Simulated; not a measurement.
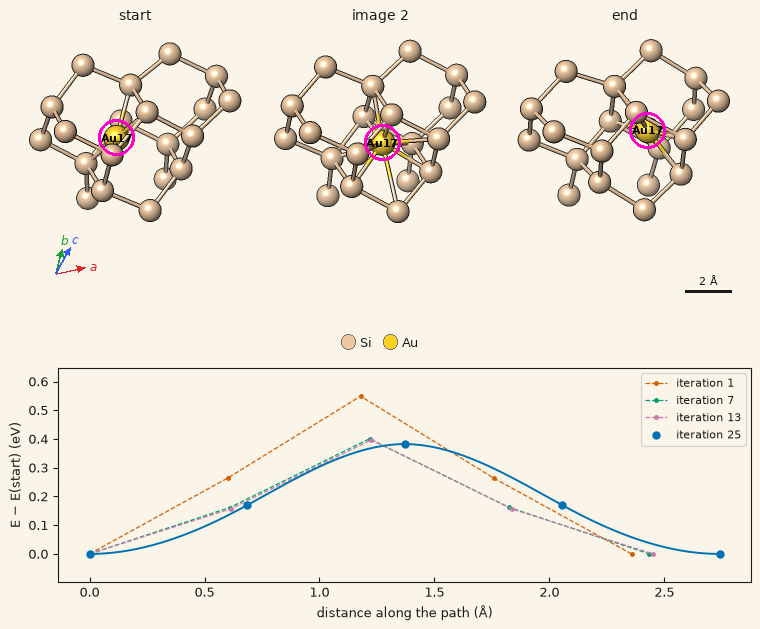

A nudged-elastic-band calculation for Si with an interstitial Au (17 atoms in the cell). Images are numbered from 0 (start) to 4 (end). The plot follows the band through its iterations. Style: ball-and-stick. Shown: the atoms within 4.6 Å of the middle of the path, from a free direction. The moving atom is ringed, with any periodic copies. Bonds to atoms that aren't drawn are left out.

All numbers below come from DFT LDA, scalar-relativistic, plane waves, PAW. Run with plane-wave cutoff 420 eV; k-point mesh 2 × 2 × 2; Gaussian smearing 0.02 eV; spin collinear; 3 movable images; climbing image; force threshold 0.03 eV/Å; iteration limit 59; optimiser L-BFGS; starting path by image-dependent pair potential.

> How did the profile develop, and is the result final?

The run is converged, with reservations. The band converged in 25 iterations. The climbing image converged on the top of the path. A check of its curvatures didn't confirm a first-order saddle. The first iteration put the highest image at 0.55 eV. The two ends have the same energy, and the highest point, image 2, lies 0.38 eV above the start.

Limits of the set-up: the k-point mesh is coarse for a cell with partly filled bands; the periodic images lie only 7.7 Å apart, so the values are limited by the cell's size.

PAW datasets: the set soft_1.

Timing: the LDA path search behind this (17 atoms in its input) took 6.6 min of wall time on 2 threads of Arm Neoverse V1, with a peak memory of 1.4 GiB. Launch command: `dft run input.yaml --threads 2 --pin off --max-ram 5120MiB --backend cpu --events-out ev --progress --plain --runs-dir out`. The host was shared with other jobs. The program was a development build.
